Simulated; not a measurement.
# Simulated STM of 1T-MnBr2, 2 layers, AB, part 3 of 3

What would an STM show on 1T-MnBr2, 2 layers, AB at several biases?

Plane-wave DFT, r2SCAN-D4, built-in PAW (the session's first sound run).

So far. Step 2 (Relaxing the slab): The lattice constant a goes from 3.534 to 3.848 Å. Step 3 (Band densities for the images): Over the biases and setpoints the corrugation runs from 0.089 to 0.94 Å.

## Step 4: The same run with other settings

Level of this step: plane-wave DFT, r2SCAN-D4, built-in PAW; Tersoff-Hamann images.

A run with a changed input: it repeats the earlier run that gave the images with kpoints.mp_grid.grid from [18, 18, 1] to [5, 5, 1]; its output block differs too.

input.yaml reads:

```yaml
crystal:
  lattice:
    - [3.8478899743, 0.0, 0.0]
    - [-1.9239449871, 3.3323704687, 0.0]
    - [0.0, 0.0, 26.3645076139]
  atoms:
    - { symbol: Br, position: [0.6666666667, 0.3333333333, 0.3224031385], spin: 0.09 }
    - { symbol: Mn, position: [0.0, 0.0, 0.3798227703], spin: 4.52 }
    - { symbol: Br, position: [0.3333333333, 0.6666666667, 0.4371309956], spin: 0.09 }
    - { symbol: Br, position: [0.0, 0.0, 0.5628690044], spin: 0.09 }
    - { symbol: Mn, position: [0.3333333333, 0.6666666667, 0.6201772297], spin: 4.52 }
    - { symbol: Br, position: [0.6666666667, 0.3333333333, 0.6775968615], spin: 0.09 }
magnetization:
  spin_polarized: true
kpoints:
  mp_grid: { grid: [5, 5, 1] }
hamiltonian:
  xc: r2scan
  dispersion: d4
scf:
  occupations: { method: fermi_dirac, width: 0.05 }
  convergence: { dr2_threshold: 1.0e-09 }
  n_extra_bands: 13
efield:
  axis: 3
  dipole_correction: true
  ramp_position: 0.97
  ramp_width: 0.06
output:
  band_densities: [{ e_range: [-2.0, 0] }, { e_range: [0, 2.0] }]
  write_potential: true
  write_density: true
  volumetric_format: npy
```

The run is started by

```
dft run input.yaml --threads 4 --pin off --max-ram 12288MiB --backend cpu --events-out ev --progress --plain --runs-dir out
```

Numbers of over 12 decimals in the logs are rounded to 6 here.

What it wrote:

```text
[...]
Crystal: 6 atoms, lattice volume = 338.061 Å³
Basis set: ecut = 500 eV, 8455 PW (Γ), exchange–correlation on 120×120×800 points (64 copies of the dense FFT grid, shifted against one another)
Bands: 42, of which v1, the nominal top of the filled ones, is band 29 counted from 1 (28 counted from 0)
Symmetry: 6 space group operations
k-points: 5 of 25 (time reversal used)
[...]
Starting moments: Σ|m| = 9.4 μB on 6 of 6 sites
[...]
SCF iter  24: F=-18987.323322 eV  HF=-18987.323322 eV  |F-HF|=1.82e-11  |Δ(HF+E_count)|=  2.91e-10  Δρ=8.39e-8 (↑8.39e-8 ↓7.04e-8)  dr2=2.57e-11  dr2_τ=1.23e-12  dr2_m=8.68e-12  M=0.000 μB ∫|m|=9.992 μB  ethr=1.00e-12  p=0.000 e·Å  D=7.26e-7 V/Å  ΔV_dip=-0.00 eV  dr2_dipole=8.13e-13  V_vac-E_F(+/−)=5.19/5.19 eV  ⟨swp⟩=13.6  Hψ=1933  notcnv=0
SCF 1 converged in 24 iterations: F = -18987.323322 eV  dr2 = 2.57e-11
[...]
SCF converged after 24 iterations
Magnetization: 0.0000 μB (29.0000 up, 29.0000 down)
Absolute magnetization: 9.9909 μB (∫|ρ↑−ρ↓|, with the PAW one-centre terms)
[...]
Per-site moments (μB) at R_I (Å): [(0.089380, 1.108937), (4.514926, 1.108255), (0.088498, 1.108255), (-0.088498, 1.108255), (-4.514926, 1.108255), (-0.089380, 1.108937)]
Free energy (F): -18987.323322 eV
[...]
Internal energy: -18987.323322 eV  (E = F + TS)
E sigma→0 (E₀):  -18987.323322 eV
Fermi energy:    -0.012522 eV
Dipole field:    D = -0.000000 V/Å  (p = -0.000000 e·Å, saw-weighted, corrected)
Work function:   Φ+ = 5.1880 eV   Φ− = 5.1880 eV
[...]
--- Band table (eV; the first three rows and the last of 10) ---
  k-point 0 ↑: bands = [... 25 lower, -2.5433, -2.5433, -1.3230, -1.3230, 1.6973, 1.6973, 1.8596, 2.6916, ... 9 higher]
  k-point 1 ↑: bands = [... 25 lower, -2.7967, -2.7636, -1.9265, -1.4448, 1.5768, 1.9750, 2.1091, 2.4559, ... 9 higher]
  k-point 2 ↑: bands = [... 25 lower, -3.3132, -3.2549, -1.6844, -1.4711, 1.3356, 2.2064, 2.2726, 2.7614, ... 9 higher]
  k-point 4 ↓: bands = [... 25 lower, -3.3948, -3.2378, -1.8250, -1.6751, 1.7286, 2.1857, 2.1902, 2.6483, ... 9 higher]
--- Band densities, each state counted as filled ---
  window                                       electrons  max residual (eV)  cut levels
  e_range: [-2, 0]                   2.000000 + 2.000000             2.0e-6           0
  e_range: [0, 2]                    1.560000 + 1.560000             3.7e-5           0
```

Run time: 23 s. Hardware: 4 threads of Arm Neoverse V2, shared host; peak memory 1.4 GiB; 88 s of CPU time.

```
                                                   quantity  this run  earlier run  difference
                         ionisation energy, upper face (eV)     6.499        6.499     -6.5e-4
                         electron affinity, upper face (eV)     3.840        3.880      -0.040
                                     gap on the k-mesh (eV)     2.659        2.619       0.040
                               decay constant at -2 V (Å⁻¹)     1.511        1.512     -0.0010
               corrugation at -2 V, setpoint from 2.5 Å (Å)    0.6382       0.6462     -0.0080
corrugation at -2 V, setpoint from 2.5 Å, polarised tip (Å)    0.6408       0.6479     -0.0071
                               decay constant at +2 V (Å⁻¹)     1.148        1.104       0.043
               corrugation at +2 V, setpoint from 2.5 Å (Å)    0.7794       0.9410       -0.16
```

What moves beyond 0.01 in its unit (for the dipole 0.5 % and 5e-5 e·Å, for corrugations under 0.1 Å a tenth of their size): corrugation at +2 V, setpoint from 2.5 Å (-0.162 Å), decay constant at +2 V (+0.0432 Å⁻¹), electron affinity, upper face (-0.0402 eV) and gap on the k-mesh (+0.0396 eV).

The change shows in the results, which are not taken further.

## Step 5: A changed input: efield.ramp_width = 0.04

Another changed input: it repeats the earlier run that gave the images with efield.ramp_width from 0.06 to 0.04; its output block differs too.

Edit input.yaml of step 4 so:

```diff
@@ -15,3 +15,3 @@
 kpoints:
-  mp_grid: { grid: [5, 5, 1] }
+  mp_grid: { grid: [18, 18, 1] }
 hamiltonian:
@@ -27,3 +27,3 @@
   ramp_position: 0.97
-  ramp_width: 0.06
+  ramp_width: 0.04
 output:
```

What it wrote:

```text
[...]
Crystal: 6 atoms, lattice volume = 338.061 Å³
Basis set: ecut = 500 eV, 8455 PW (Γ), exchange–correlation on 120×120×800 points (64 copies of the dense FFT grid, shifted against one another)
Bands: 42, of which v1, the nominal top of the filled ones, is band 29 counted from 1 (28 counted from 0)
Symmetry: 6 space group operations
k-points: 37 of 324 (time reversal used)
[...]
Starting moments: Σ|m| = 9.4 μB on 6 of 6 sites
[...]
SCF iter  24: F=-18987.327179 eV  HF=-18987.327179 eV  |F-HF|=1.09e-11  |Δ(HF+E_count)|=  2.66e-10  Δρ=8.40e-8 (↑8.40e-8 ↓6.96e-8)  dr2=2.62e-11  dr2_τ=1.34e-12  dr2_m=8.28e-12  M=0.000 μB ∫|m|=9.992 μB  ethr=1.00e-12  p=0.000 e·Å  D=8.02e-7 V/Å  ΔV_dip=-0.00 eV  dr2_dipole=7.91e-13  V_vac-E_F(+/−)=5.19/5.19 eV  ⟨swp⟩=12.8  Hψ=14505  notcnv=0
SCF 1 converged in 24 iterations: F = -18987.327179 eV  dr2 = 2.62e-11
[...]
SCF converged after 24 iterations
Magnetization: 0.0000 μB (29.0000 up, 29.0000 down)
Absolute magnetization: 9.9909 μB (∫|ρ↑−ρ↓|, with the PAW one-centre terms)
[...]
Per-site moments (μB) at R_I (Å): [(0.089303, 1.108937), (4.514809, 1.108255), (0.088423, 1.108255), (-0.088423, 1.108255), (-4.514809, 1.108255), (-0.089303, 1.108937)]
Free energy (F): -18987.327179 eV
[...]
Internal energy: -18987.327179 eV  (E = F + TS)
E sigma→0 (E₀):  -18987.327179 eV
Fermi energy:    -0.017315 eV
Dipole field:    D = -0.000000 V/Å  (p = -0.000000 e·Å, saw-weighted, corrected)
Work function:   Φ+ = 5.1930 eV   Φ− = 5.1930 eV
[...]
--- Band table (eV; the first three rows and the last of 74) ---
  k-point 0 ↑: bands = [... 25 lower, -2.5444, -2.5444, -1.3236, -1.3236, 1.6973, 1.6973, 1.8597, 2.6915, ... 9 higher]
  k-point 1 ↑: bands = [... 25 lower, -2.6413, -2.5738, -1.4126, -1.3390, 1.6951, 1.7259, 1.8867, 2.6293, ... 9 higher]
  k-point 2 ↑: bands = [... 25 lower, -2.6521, -2.6400, -1.6307, -1.3780, 1.6693, 1.8035, 1.9631, 2.5262, ... 9 higher]
  k-point 36 ↓: bands = [... 25 lower, -3.2811, -3.2768, -1.8211, -1.8199, 1.9689, 2.1357, 2.1371, 2.7012, ... 9 higher]
--- Band densities, each state counted as filled ---
  window                                       electrons  max residual (eV)  cut levels
  e_range: [-2, 0]                   2.000000 + 2.000000             2.0e-6           0
  e_range: [0, 2]                    1.376543 + 1.376543             5.3e-5           0
```

Elapsed: 2 min, on 4 threads; peak memory 2.3 GiB; 7.6 min of CPU time.

This step gave:

```
dipole along the normal : -2.20e-7 e·Å
```

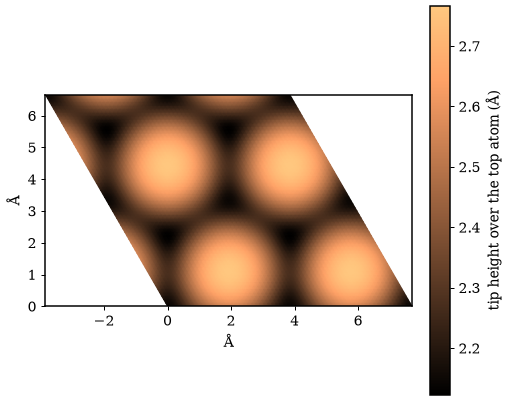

Tip height over the top atom over a1 and a2. Constant current at the density 1.351e-04 e/Å^3, sample bias -2 V. The cell is repeated, with its origin at the lower left corner.

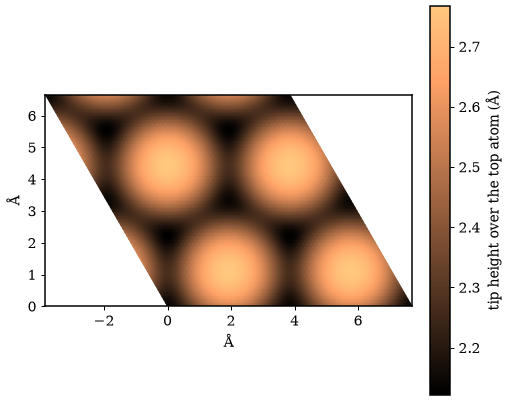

Tip height over the top atom over a1 and a2. Constant current at the density 8.174e-05 e/Å^3, sample bias -2 V, tip polarisation 0.4 along the up spin. The cell is repeated, with its origin at the lower left corner.

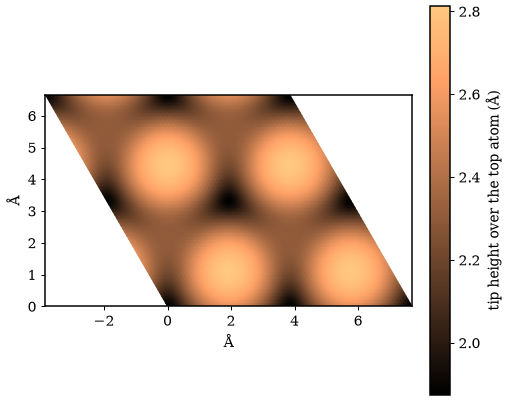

Tip height over the top atom over a1 and a2. Constant current at the density 3.594e-05 e/Å^3, sample bias +2 V. The cell is repeated, with its origin at the lower left corner.

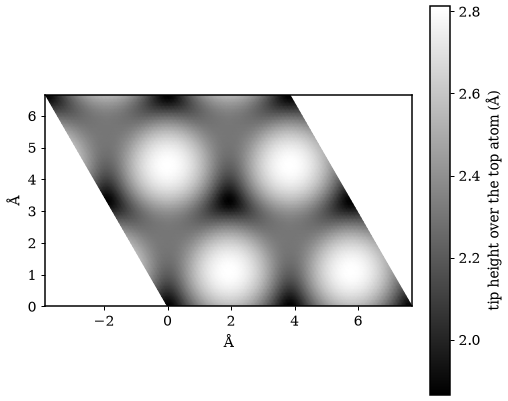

Tip height over the top atom over a1 and a2. Constant current at the density 5.016e-05 e/Å^3, sample bias +2 V, tip polarisation 0.4 along the up spin. The cell is repeated, with its origin at the lower left corner.

```
                                                   quantity  this run  earlier run  difference
                         ionisation energy, upper face (eV)     6.499        6.499     -8.5e-7
                         electron affinity, upper face (eV)     3.880        3.880     -6.3e-7
                                     gap on the k-mesh (eV)     2.619        2.619     -2.2e-7
                               decay constant at -2 V (Å⁻¹)     1.512        1.512     -9.4e-8
               corrugation at -2 V, setpoint from 2.5 Å (Å)    0.6462       0.6462    -5.3e-10
corrugation at -2 V, setpoint from 2.5 Å, polarised tip (Å)    0.6479       0.6479     -1.6e-9
                               decay constant at +2 V (Å⁻¹)     1.104        1.104      1.5e-7
               corrugation at +2 V, setpoint from 2.5 Å (Å)    0.9410       0.9410     -5.8e-8
```

Nothing in the table moves by 0.01 in its unit.

## Step 6: What came out

```
ionisation energy, upper face                                       : 6.50 eV
filled states, sample bias -2 V, setpoint the mean density at 2.5 Å : corrugation 0.65 Å, highest over Br
filled states, sample bias -2 V, setpoint the mean density at 4 Å   : corrugation 0.30 Å, highest over Br
filled states, sample bias -3 V, setpoint the mean density at 2.5 Å : corrugation 0.66 Å, highest over Br
filled states, sample bias -3 V, setpoint the mean density at 4 Å   : corrugation 0.25 Å, highest over Br
empty states, sample bias +2 V, setpoint the mean density at 2.5 Å  : corrugation 0.94 Å, highest over Br
empty states, sample bias +2 V, setpoint the mean density at 4 Å    : corrugation 0.26 Å, highest over Br
empty states, sample bias +3 V, setpoint the mean density at 2.5 Å  : corrugation 0.36 Å, highest over Br
empty states, sample bias +3 V, setpoint the mean density at 4 Å    : corrugation 0.089 Å, highest over Br
```

What this shows: The bright spots lie over Br in the filled states and over Br in the empty states, with corrugations from 0.089 to 0.94 Å. Between 3 and 5 Å the density falls as exp(−2κz) with κ from 0.94 to 1.51 Å⁻¹, so the current drops by a factor of 6.5 to 21 per ångström. A spin-polarised tip changes the corrugation; over all biases run the largest change is from 0.66 to 0.68 Å. Biases count from the Fermi level of the run, which lies in the gap, so windows that don't reach a band edge give no image. The Tersoff-Hamann model takes an s-wave tip and leaves out forces between tip and sample. Images nearer than 3 Å are at the edge of what it can describe. The magnetic order is the one reached from the typed start; other orders were not compared. Spin-orbit coupling is left out.

[Logs are printed without paths, hosts, clocks, repeated set-up lines and the standing remarks that a program may print on its own settings, such as how far it seeks lower states.]

[Hosts, paths, dates, database ids (printed as entryN), source tags and the programs' standing remarks are cut or masked in the printed files.]
